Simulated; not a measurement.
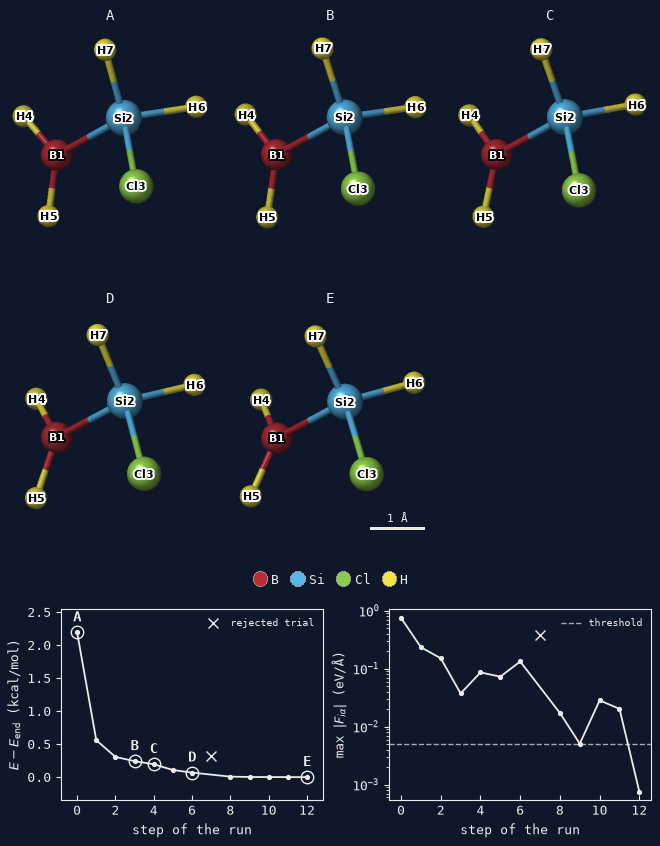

Frames of a relaxation of BSiH$_{4}$Cl, marked on the history of the run. Style: ball-and-stick. Shown from a free direction.

Method: RKS PBE0-D4/def2-TZVP.

Input file:
```yaml
crystal:
  periodic: [false, false, false]
  atoms:
    - {symbol: B, position_ang: [-1.035840, 0.026430, -0.669760]}
    - {symbol: Si, position_ang: [0.573270, -0.137390, 0.431270]}
    - {symbol: Cl, position_ang: [1.819130, 1.463590, 0.197170]}
    - {symbol: H, position_ang: [-1.602360, -0.924570, -1.046080]}
    - {symbol: H, position_ang: [-1.491070, 1.062780, -0.960280]}
    - {symbol: H, position_ang: [0.294840, -0.195890, 1.876350]}
    - {symbol: H, position_ang: [1.442030, -1.294960, 0.171320]}
basis:
  gaussian: {orbitals: def2-TZVP}
hamiltonian: {xc: pbe0, dispersion: d4}
relax: {f_tol: 0.005, max_steps: 200}
```

Run as
```bash
dft run in.yaml --threads 2 --pin off --events-out ev --progress --plain --max-ram 4352MiB
```

Q: What happens along the run?

A: The energy falls by 2.19 kcal/mol in 11 accepted moves (12 points after the start). The largest force component goes from 0.75 to 0.00076 eV/Å. The line search rejected the trial step at point 7 of the run, counted from 0. The atom that moves furthest after the best rigid fit is H4 (0.40 Å). Largest moves by element: H 0.40 Å, Cl 0.21 Å, Si 0.06 Å, B 0.01 Å. Near-neighbour distances that change, for instance: B1–Si2 1.957 → 2.003 Å, B1–H4 1.169 → 1.197 Å, B1–H5 1.169 → 1.193 Å, Si2–Cl3 2.042 → 2.064 Å. Bond angles that change, for instance: B1–Si2–H7 116.9° → 110.0°, Cl3–Si2–H7 103.7° → 107.4°, B1–Si2–H6 113.6° → 110.0°. Among other motions, groups turn about B1–Si2 by about 30°. The run took 21 s on 2 threads of Intel Xeon 6975P-C, on a shared host. From step 0 to 3: H4 moves most (0.08 Å), energy −1.95 kcal/mol. From step 3 to 4: H5 moves most (0.11 Å), energy −0.05 kcal/mol. From step 4 to 6: H atoms move most (0.16 Å), energy −0.13 kcal/mol. From step 6 to 12: H5 moves most (0.11 Å), energy −0.07 kcal/mol.

```tsv
step	E − E(0), kcal/mol	largest force component, eV/Å	note
0	0.00	0.7503	
1	-1.63	0.2344	
2	-1.89	0.1511	
3	-1.95	0.0374	
4	-2.00	0.0863	
5	-2.08	0.0729	
6	-2.12	0.1332	
7	-1.87	0.3752	rejected
8	-2.18	0.0172	
9	-2.19	0.0051	
10	-2.19	0.0284	
11	-2.19	0.0203	
12	-2.19	0.0008
```
